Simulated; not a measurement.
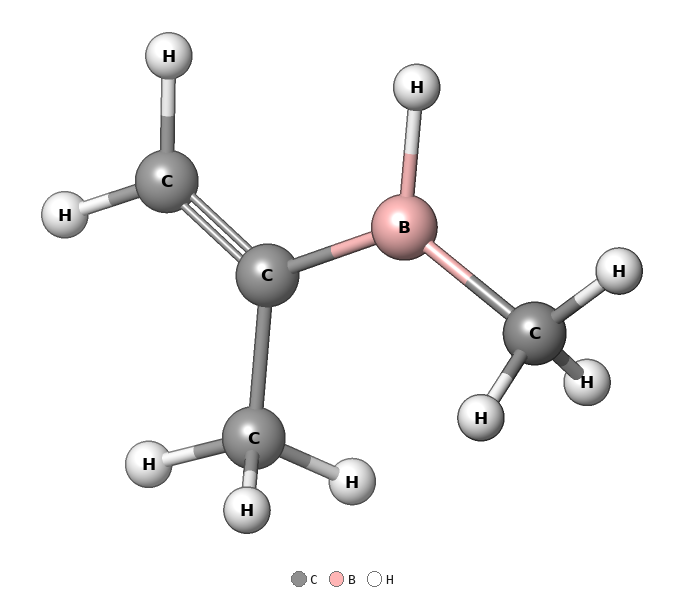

The picture shows the input geometry.

The calculation was set up as follows.

```yaml
crystal:
  periodic: [false, false, false]
  atoms:
    - {symbol: C, position_ang: [-0.871700, 1.572300, 0.922900]}
    - {symbol: C, position_ang: [-0.199400, 0.626800, 0.364200]}
    - {symbol: C, position_ang: [1.274500, 0.638100, 0.446900]}
    - {symbol: B, position_ang: [-0.853600, -0.540000, -0.388500]}
    - {symbol: C, position_ang: [-0.114200, -1.753100, -1.067400]}
    - {symbol: H, position_ang: [-2.005200, 1.638400, 0.846900]}
    - {symbol: H, position_ang: [-0.414200, 2.442700, 1.436200]}
    - {symbol: H, position_ang: [1.691000, -0.258200, 0.985300]}
    - {symbol: H, position_ang: [1.687700, 1.540800, 1.056100]}
    - {symbol: H, position_ang: [1.749200, 0.652700, -0.535100]}
    - {symbol: H, position_ang: [-2.118000, -0.554600, -0.438300]}
    - {symbol: H, position_ang: [-0.805100, -2.451400, -1.502400]}
    - {symbol: H, position_ang: [0.424100, -2.248700, -0.288600]}
    - {symbol: H, position_ang: [0.542000, -1.335000, -1.809300]}
basis:
  gaussian: {orbitals: def2-SVP}
hamiltonian: {xc: pbe, dispersion: d4}
relax: {f_tol: 0.03, max_steps: 200}
```

Command:

```sh
dft run in.yaml --threads 4 --pin off --events-out ev --progress --plain --max-ram 10444MiB
```

Output (its end):

```
mean field -4959.57354515 eV, -182.2609660645 hartree, gradient 2.8e-5 eV, S^2 0.000000; 1 other end points of the search recorded, 0 dependent functions left out
the calculation of the forces begins
reference -4959.57358060 eV, -182.2609673673 hartree; 19, 19 occupied and 96, 96 virtual orbitals, 1308 factors
Total energy: -4959.82657549 eV, -182.2702647582 hartree
Atom 0 at    -0.925912     1.586967     0.949269 Å, force     0.002380    -0.003716    -0.000343 eV/Å
Atom 1 at    -0.152659     0.635757     0.360025 Å, force     0.008223     0.003611     0.001772 eV/Å
Atom 2 at     1.355258     0.736330     0.371996 Å, force    -0.004892    -0.002219    -0.000933 eV/Å
Atom 3 at    -0.881508    -0.560155    -0.333160 Å, force    -0.005162     0.003911     0.001042 eV/Å
Atom 4 at    -0.143719    -1.754217    -1.030001 Å, force     0.007394    -0.016668     0.009926 eV/Å
Atom 5 at    -2.025285     1.506450     0.937683 Å, force    -0.000782     0.000065    -0.001038 eV/Å
Atom 6 at    -0.497610     2.471139     1.458032 Å, force    -0.000883    -0.001613    -0.001088 eV/Å
Atom 7 at     1.811929    -0.158198     0.847242 Å, force    -0.000356     0.004011     0.003473 eV/Å
Atom 8 at     1.721603     1.633942     0.910354 Å, force     0.000250     0.000880    -0.001394 eV/Å
Atom 9 at     1.761935     0.767012    -0.661614 Å, force    -0.000004     0.005398     0.001908 eV/Å
Atom 10 at    -2.104054    -0.572015    -0.281457 Å, force    -0.009795     0.000701     0.003812 eV/Å
Atom 11 at    -0.672740    -2.130518    -1.930065 Å, force     0.002766     0.009200     0.001944 eV/Å
Atom 12 at    -0.186417    -2.603658    -0.303658 Å, force    -0.001853     0.012744    -0.009552 eV/Å
Atom 13 at     0.926281    -1.588037    -1.265744 Å, force     0.002713    -0.016306    -0.009531 eV/Å
Dipole moment:     0.151608     0.033702     0.044330 e Å
```

Timing: the run behind this (14 atoms in its input) needed 20 s of wall time on 4 threads of Arm Neoverse V2. The host was shared, so the time is rough. The program was a development build.
